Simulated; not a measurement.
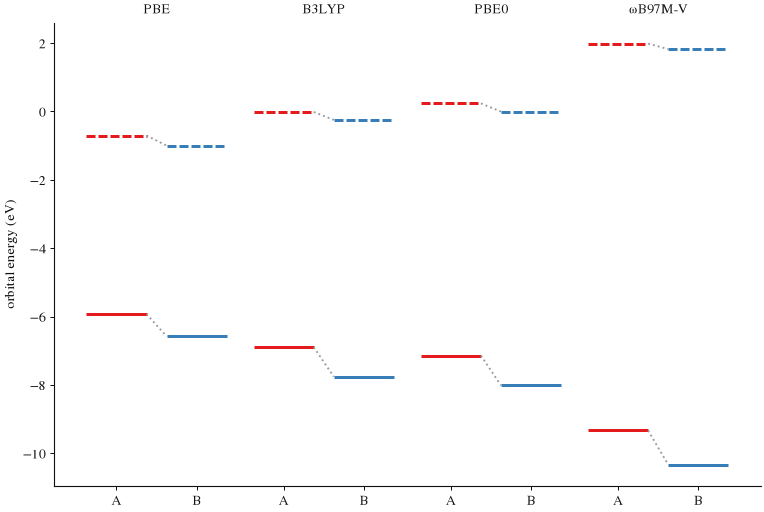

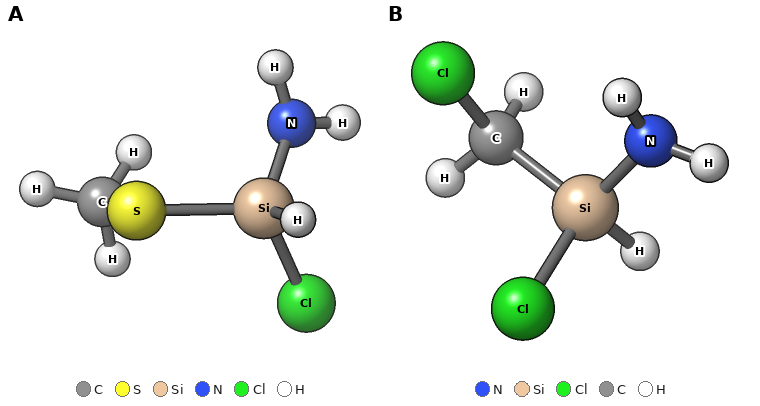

One change: A, CH₆ClNSSi (SMILES CS[Si@H](N)Cl), becomes B, CH₅Cl₂NSi (SMILES N[Si@@H](Cl)CCl). CH₃S (bound through S) on Si is replaced by CH₂Cl (bound through C). HOMO (solid) and LUMO (dashed) computed in def2-TZVPP at PBE0-D4/def2-TZVP geometries, both minima by their frequencies, gas phase. Empty levels above zero depend strongly on the basis.

> What does the change do to HOMO and LUMO?

PBE: the HOMO falls by 0.65 eV, the LUMO falls by 0.30 eV, and the separation goes from 5.22 to 5.58 eV. B3LYP: the HOMO falls by 0.87 eV, the LUMO falls by 0.23 eV, and the separation goes from 6.88 to 7.51 eV. PBE0: the HOMO falls by 0.87 eV, the LUMO falls by 0.24 eV, and the separation goes from 7.38 to 8.01 eV. ωB97M-V: the HOMO falls by 1.00 eV, the LUMO falls by 0.16 eV, and the separation goes from 11.32 to 12.16 eV.

> Do the functionals agree on the effect?

They agree on the direction for both levels; the HOMO shift lies between −1.00 and −0.65 eV and the LUMO shift between −0.30 and −0.16 eV, while the separations themselves differ by up to 6.6 eV between functionals.

Known limits of this run: one conformer of each flexible molecule.
